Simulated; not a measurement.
# Sn$_{4}$Se$_{3}$S: what the fields show

Input file:

```
crystal:
  lattice:
    - [4.3282701625, -4.2435585697, -0.0015034399]
    - [4.3282701625, 4.2435585697, -0.0015034399]
    - [-4.201416765, 0.0, 6.0665404956]
  atoms:
    - { symbol: Sn, position: [0.0210618209, 0.5008531046, 0.9928991981] }
    - { symbol: Sn, position: [0.76526188, 0.76526188, 0.5123482665] }
    - { symbol: Sn, position: [0.5008531046, 0.0210618209, 0.9928991981] }
    - { symbol: Sn, position: [0.2689998438, 0.2689998438, 0.5244065838] }
    - { symbol: Se, position: [0.7449878876, 0.250383302, 0.5083842572] }
    - { symbol: Se, position: [0.250383302, 0.7449878876, 0.5083842572] }
    - { symbol: Se, position: [0.985789369, 0.985789369, 0.9836738469] }
    - { symbol: S, position: [0.4627972486, 0.4627972486, 0.9770089836] }
basis:
  ecutwfc: 420
kpoints:
  mp_grid: { grid: [8, 8, 6] }
hamiltonian:
  xc: pbe
scf:
  occupations: { method: fixed }
output:
  forces: true
  stress: true
  eigenvalues: true
  write_density: true
  write_potential: true
  elf: true
  volumetric_format: npy
relax:
  adjacent_minimum: "off"
  f_tol: 0.001
  max_steps: 60
  cell: { stress_tol: 0.01 }
```

Run with:

```sh
dft run input.yaml --threads 4 --pin off --max-ram 8192MiB --backend cpu --events-out ev --progress --plain --runs-dir out
```

Below, planes, directions and counts refer to the conventional cell (a = 8.66 Å, b = 8.48 Å, c = 7.38 Å, α = 90.00°, β = 124.79°, γ = 90.00°).

The fields are those of the run's last geometry, not of the input's.

Space group Cm; a structure generated by program, which may or may not match a known phase.

Theory: DFT PBE, scalar-relativistic, plane waves, PAW.

Core electrons are frozen (PAW), and the valence fields are smoothed inside the atomic spheres.

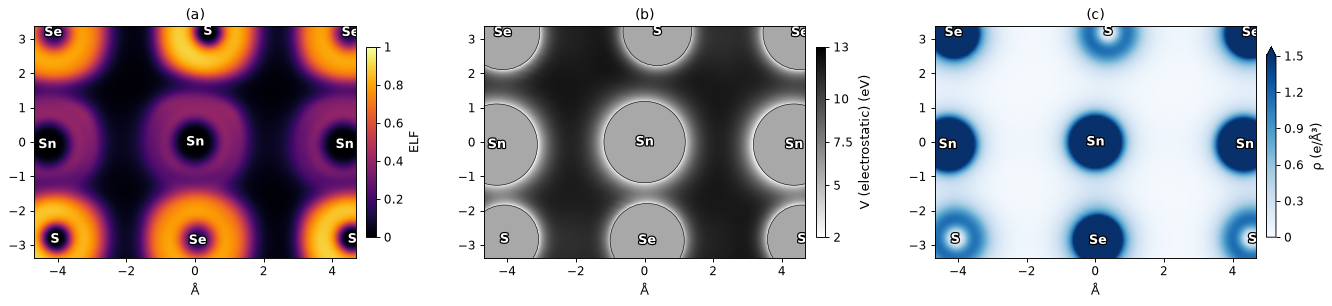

Figure 1. (a) electron localisation function; (b) electrostatic potential (local pseudopotential plus Hartree) felt by an electron; (c) valence charge density (pseudo) on the (010) plane of the conventional cell. Grey discs cover the atomic cores in the potential map.

Interpret the plot.

Answer. The plane passes through Sn, Se and S nuclei. Sn–Se (2.87 Å): the density is about 0.29 e/Å³ at the midpoint; the ELF is about 0.50 at the midpoint and 0.30 at its lowest between the atoms. Sn–Se (3.27 Å): the density is about 0.15 e/Å³ at the midpoint; the ELF is about 0.25 at the midpoint. Between the atoms the lowest density in this plane is 0.01 e/Å³. The ELF also peaks beside S, away from the bonds: lone-pair regions. Outside the cores the potential energy rises away from the atoms and is highest about 1.9 Å from the nearest atoms; its zero is arbitrary.

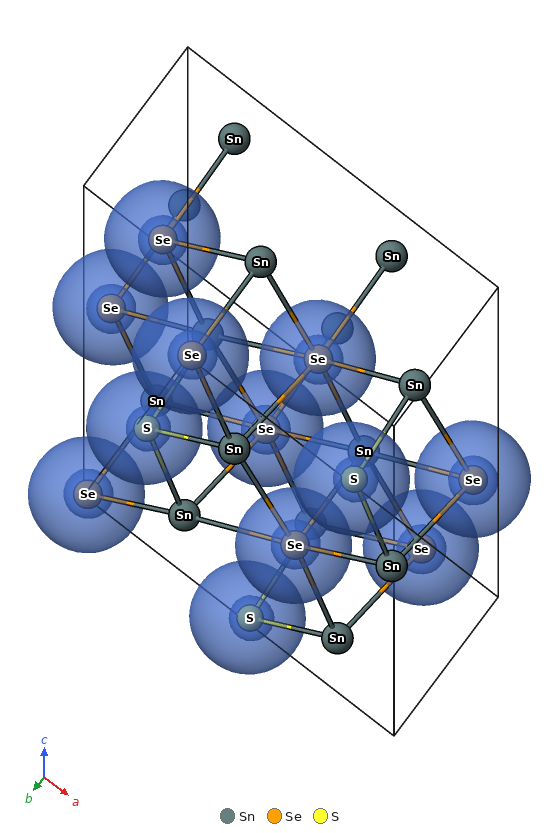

Figure 2. Isosurface of the electron localisation function at 0.65 (blue), seen at an oblique angle. Core shells and regions of very low density are left out. Sticks mark near contacts.

Describe the localisation domains.

Answer. At this value the surface marks out two regions wrapped around S (the valence shell of each) and six regions wrapped around Se (the valence shell of each), counted in one cell of 16 atoms. Any copies at cell faces, edges or corners count once. Profiles from the grid: Sn–S (2.73 Å): the ELF peaks at about 0.85 in the valence shell of S, 0.9 Å from its nucleus, and drops to about 0.25 between the two atoms.

Does the calculation give a band gap?

Answer. It is gapped, with a Kohn–Sham gap of 0.36 eV on the k-point mesh, an upper bound to the gap of this method.

Timing: the PBE cell relaxation behind this (8 atoms in its input) took 6.3 min (wall time) on 4 threads of Intel Xeon Platinum 8488C (Sapphire Rapids), with a peak memory of 1.5 GiB. The host was shared, and the program was a development build.
